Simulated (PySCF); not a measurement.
# doublet BH5O+: levels of theory compared

We compute a comparison of 6 runs (UB2PLYP/STO-3G, UB3LYP/STO-3G, UM06-2X/STO-3G, UPBE/STO-3G, USVWN5/STO-3G, NEVPT2(3,3)/STO-3G) of doublet BH5O+. 

The calculation is run with PySCF 2.14.0.

2 further runs of the same task are left out: 2 set aside as unsound or not needed.

**1. The structure to begin with**

BH5O+ has 7 atoms, charge +1, and is taken as a doublet. As SMILES of the parent species, `[H]B([H])([H])<-O`. The shape is that of a GFN2-xTB optimisation. That shape belongs to the parent species and isn't relaxed for this state.

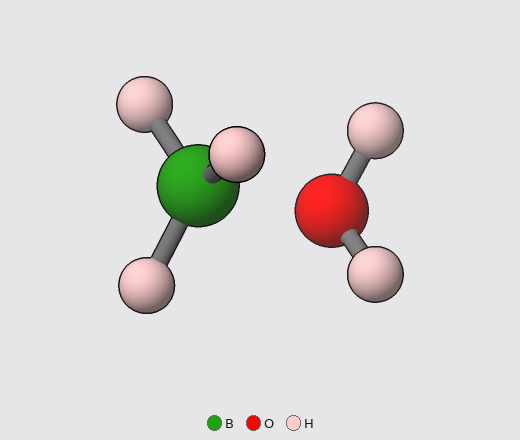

Viewed from a chosen angle; boron green, oxygen red, hydrogen pink.

**2. The energy at UB2PLYP/STO-3G (run 1)**

input.py

```python
from pyscf import gto, dft, mp

mol = gto.M(
    atom=[
    ('B', (0.067800, -0.111690, -0.668890)),
    ('O', (0.100820, -0.146640, 1.030730)),
    ('H', (-0.836060, -0.142600, 1.252490)),
    ('H', (0.486320, 0.708910, 1.244780)),
    ('H', (1.210120, -0.068530, -0.970290)),
    ('H', (-0.544260, 0.876330, -0.930190)),
    ('H', (-0.484730, -1.115770, -0.958620)),
],
    verbose=3,
    spin=1,
    max_memory=1860,
    basis='sto-3g',
    charge=1,
)

mf = dft.UKS(mol, xc='0.53*HF + 0.47*B88, 0.73*LYP')
mf.grids.level = 5
mf.conv_tol = 1e-10
mf.kernel()
if not mf.converged:
    mf = mf.newton().run(mf.mo_coeff, mf.mo_occ)

pt = mp.MP2(mf, frozen=2).run()
e_tot = mf.e_tot + 0.27 * pt.e_corr
print('PT2 part  %.8f' % (0.27 * pt.e_corr))
print('E(%s) = %.9f' % ('B2PLYP', e_tot))
```

On the command line:

```console
OMP_NUM_THREADS=1 python input.py
```

Standard output:

```text
converged SCF energy = -101.124639630865  <S^2> = 0.75613636  2S+1 = 2.006127
E(UMP2) = -101.245779492066  E_corr = -0.121139861201028
E(SCS-UMP2) = -101.255472709765  E_corr = -0.130833078899785
PT2 part  -0.03270776
E(B2PLYP) = -101.157347393
```

Wall time 6 s (1 thread of Arm Neoverse V1, shared host); peak memory 0.2 GiB.

**3. A single-point energy at UB3LYP/STO-3G (run 2)**

calc.py

```python
from pyscf import gto, dft

mol = gto.Mole()
mol.atom = '''
B      0.128123    -0.211064    -1.264019
O      0.190522    -0.277109     1.947797
H     -1.579924    -0.269475     2.366863
H      0.919012     1.339646     2.352293
H      2.286795    -0.129503    -1.833582
H     -1.028502     1.656024    -1.757804
H     -0.916007    -2.108500    -1.811529
'''
mol.unit = 'bohr'
mol.verbose = 3
mol.charge = 1
mol.max_memory = 1860
mol.basis = 'sto-3g'
mol.spin = 1
mol.build()

myscf = dft.UKS(mol)
myscf.xc = 'b3lyp'
myscf.conv_tol = 1e-10
myscf.grids.level = 5
myscf.kernel()
if not myscf.converged:
    myscf = myscf.newton().run(myscf.mo_coeff, myscf.mo_occ)

etot = myscf.e_tot
print('E = %.10f Eh' % etot)
```

On the command line:

```console
OMP_NUM_THREADS=1 python calc.py
```

Standard output:

```text
converged SCF energy = -101.328863077693  <S^2> = 0.75278521  2S+1 = 2.0027833
E = -101.3288630777 Eh
```

Wall time 5.4 s (1 thread of Arm Neoverse V1, shared host); peak memory 0.2 GiB.

Runs 3 to 5 aren't shown in full; the table further down has their settings and results.

**4. The energy at NEVPT2(3,3)/STO-3G (run 6)**

input.py

```python
import numpy
from pyscf import gto, scf, mp, mcscf, mrpt

molecule = gto.M(
    atom='''
B      0.128123    -0.211064    -1.264019
O      0.190522    -0.277109     1.947797
H     -1.579924    -0.269475     2.366863
H      0.919012     1.339646     2.352293
H      2.286795    -0.129503    -1.833582
H     -1.028502     1.656024    -1.757804
H     -0.916007    -2.108500    -1.811529
''',
    max_memory=1860,
    charge=1,
    basis='sto-3g',
    spin=1,
    verbose=3,
    unit='bohr',
)

mf = molecule.ROHF()
mf.conv_tol = 1e-10
mf.kernel()
if not mf.converged:
    mf = mf.newton().run(mf.mo_coeff, mf.mo_occ)

pt = mp.MP2(scf.addons.convert_to_uhf(mf)).run()
noons, natorbs = mcscf.addons.make_natural_orbitals(pt)
print('natural occupations', numpy.round(noons[:40], 4))
cas = mcscf.CASSCF(mf, 3, 3)
cas.fix_spin_(ss=0.75)
cas.natorb = True
cas.kernel(natorbs)
e_pt2 = mrpt.NEVPT(cas).kernel()
energy = cas.e_tot + e_pt2
print('E = %.10f Eh' % energy)
```

On the command line:

```console
OMP_NUM_THREADS=1 python input.py
```

Standard output:

```text
converged SCF energy = -100.733836463658
E(UMP2) = -100.823693754724  E_corr = -0.0898572910654458
E(SCS-UMP2) = -100.83267419551  E_corr = -0.0988377318521768
natural occupations [2.     1.9999 1.9968 1.9901 1.9881 1.9878 1.9848 1.9816 1.0029 0.0181
 0.0149 0.0124 0.0099 0.0083 0.0042]
CASSCF energy = -100.746431211269
CASCI E = -100.746431211269  E(CI) = -3.98969641122309  S^2 = 0.7500000
Sr    (-1)',   E = -0.00028039732618
Si    (+1)',   E = -0.00237556795901
Sijrs (0)  ,   E = -0.04612589221340
Sijr  (+1) ,   E = -0.00581631600327
Srsi  (-1) ,   E = -0.00496985648176
Srs   (-2) ,   E = -0.00045632524672
Sij   (+2) ,   E = -0.00099490277930
Sir   (0)' ,   E = -0.02153237422911
Nevpt2 Energy = -0.082551632238750
E = -100.8289828435 Eh
```

Wall time 1.1 s (1 thread of Arm Neoverse V1, shared host); peak memory 0.12 GiB.

**5. All runs side by side**

| run | level | frozen core orbitals | integration grid | energy (Eh) | HOMO energy (eV) | LUMO energy (eV) | ⟨S²⟩ | wall time |
| --- | --- | --- | --- | --- | --- | --- | --- | --- |
| 1 | UB2PLYP/STO-3G | 2 | 5 | -101.157347 | -17.11 | -11.89 | 0.756 | 6 s |
| 2 | UB3LYP/STO-3G | – | 5 | -101.328863 | -15.50 | -13.50 | 0.753 | 5.4 s |
| 3 | UM06-2X/STO-3G | – | 5 | -101.306315 | -17.09 | -12.32 | 0.753 | 7.5 s |
| 4 | UPBE/STO-3G | – | 5 | -101.197789 | -14.18 | -13.98 | 0.752 | 5.1 s |
| 5 | USVWN5/STO-3G | – | 5 | -100.448675 | -13.90 | -13.87 | 0.751 | 5.1 s |
| 6 | NEVPT2(3,3)/STO-3G | – | – | -100.828983 | – | – | – | 1.1 s |

**6. Outcome**

| quantity | value |
| --- | --- |
| run 6: total energy | -100.82898 Eh |

**Reading.** Totals of different functionals can't be ranked against each other. In runs 1, 2, 3, 4, 5, 6 the basis is minimal, so the values are rough. All runs together took 30 s, the longest 7.5 s.
